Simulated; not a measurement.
## Run report: CO$_{2}$, single-point calculation

- system: CO$_{2}$, multiplicity 3
- method: MP2/STO-3G, UHF

The geometry is that of the parent species in another charge or spin state. The geometry comes from this level: GFN2-xTB.

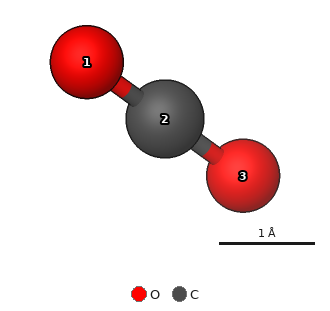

**Figure 1.** The structure (ball-and-stick view, seen at an oblique angle; atoms are numbered from 1 in the order of the input).

**The input**
```yaml
crystal:
  periodic: [false, false, false]
  atoms:
    - {symbol: O, position_ang: [0.367370, -1.079490, 0.087210]}
    - {symbol: C, position_ang: [0.000170, 0.000090, 0.000100]}
    - {symbol: O, position_ang: [-0.367540, 1.079400, -0.087300]}
basis:
  gaussian:
    orbitals: STO-3G
magnetization:
  spin_polarized: true
  initial_magnetization: 2
correlation:
  method: mp2
  frozen_orbitals: {C: 1, O: 1}
accuracy: high
```

Machine: 1 thread of Arm Neoverse V1, 24 GiB of memory available, shared host.

Launched with:
```bash
dft run in.yaml --threads 1 --pin off --max-ram 2610MiB --events-out events.jsonl --progress --plain --runs-dir runs
```

**Log**
```
Functional definition: HF
  name "HF"
  exchange = exact_x
  correlation = 0
252 factors; integrals over basis functions are off by at most 3.1e-8 eV
mean field evaluation 1: about -5027.3626 eV, gradient 1.4e1 eV
mean field evaluation 2: about -5027.4744 eV, gradient 1.4e1 eV
mean field evaluation 4: about -5029.2014 eV, gradient 2.4e0 eV
mean field evaluation 8: about -5029.3198 eV, gradient 2.8e-5 eV
mean field evaluation 16: about -5029.3681 eV, gradient 5.0e-1 eV
mean field evaluation 32: about -5029.6320 eV, gradient 4.9e-6 eV
mean field evaluation 64: about -5029.6320 eV, gradient 1.4e-4 eV
mean field evaluation 96: about -5029.2058 eV, gradient 2.6e0 eV
mean field evaluation 128: about -5029.6320 eV, gradient 3.8e-3 eV
mean field evaluation 160: about -5029.6320 eV, gradient 6.6e-2 eV
mean field evaluation 192: about -5029.6121 eV, gradient 1.1e0 eV
mean field evaluation 224: about -5029.6121 eV, gradient 1.1e0 eV
mean field evaluation 256: about -5029.3259 eV, gradient 1.5e-2 eV
mean field evaluation 288: about -5029.6320 eV, gradient 1.2e-9 eV
mean field -5029.63203586 eV, -184.8355681106 hartree, gradient 1.2e-9 eV, S^2 2.003376; 15 other end points of the search recorded, 0 dependent functions left out
3 core orbitals not correlated: weight in the atoms' cores, before any rotation towards them, 1.000 or more for the frozen orbitals, at most 0.000 for the correlated occupied ones
reference -5029.63203586 eV, -184.8355681106 hartree; 9, 7 occupied and 3, 5 virtual orbitals, 252 factors
second order -2.77190181 eV of doubles, -0.00000000 eV of singles
Total energy: -5032.40393767 eV, -184.9374336234 hartree
```

**Key numbers**

- outcome: converged
- total energy: −184.937434 hartree
- SCF energy: −184.835568 hartree
- MP2 energy: −184.937434 hartree
- correlation energy: −0.101866 hartree
- basis functions: 15
- ⟨S²⟩: 2.003
- SCF solution under orbital rotations: stable
- wall time: 0.93 s
- peak memory: 0.081 GiB
